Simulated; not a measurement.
# Pair distribution of 63SiO₂–14B₂O₃–11Na₂O–11CaO (mol %) glass

A 63SiO₂–14B₂O₃–11Na₂O–11CaO (mol %) glass at 2.44 g/cm³. 111 atoms were held at 3000 K as a melt, then quenched to 300 K at 1000 K/ps, with Guillot and Sator's pair potential (2007) with the boron terms of Wang and co-workers (2018); the structure is a snapshot at 300 K. g(r) compares the number of pairs at each distance with that of a uniform spread of atoms; distances are smeared by 0.05 Å. Other pairs aren't drawn.

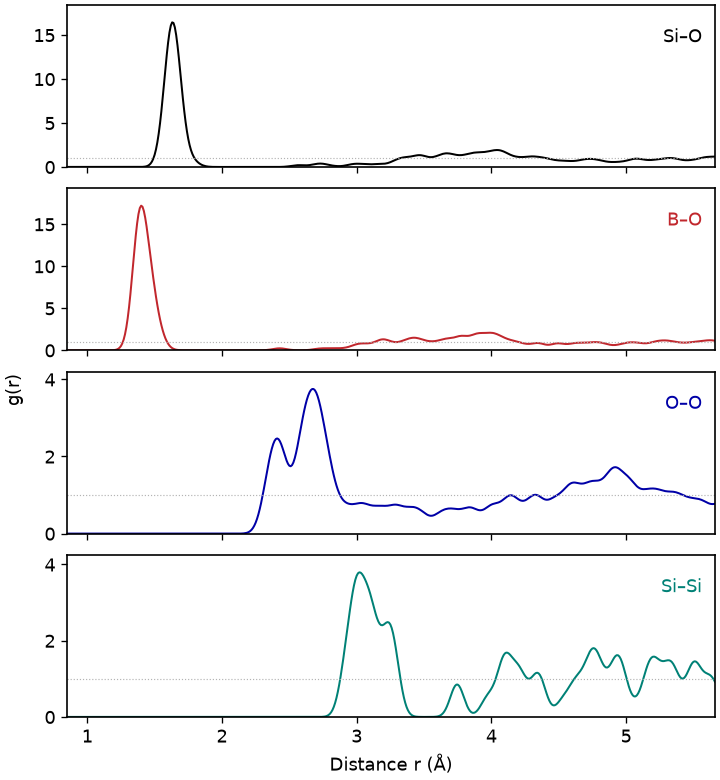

The Si–O bonds average 1.64 Å, with a spread of 0.04 Å, and no Si–O pair lies between 1.80 and 2.55 Å, so neighbours can be counted without a choice of cutoff: every Si atom has four. The B–O bonds average 1.42 Å, with a spread of 0.05 Å, and no B–O pair lies between 1.55 and 2.42 Å, so neighbours can be counted without a choice of cutoff: 3.40 for each B atom on average. Beyond 5.7 Å, half the width of the box, the cell's own copies would show.

Values given without a source come from calculations.

Measured cost: 16 s on 4 threads of Arm Neoverse V2, shared host (SCF, LDA, Na8Ca4Si22B10O67, 111 atoms, k-mesh 1×1×1, cutoff 420 eV).
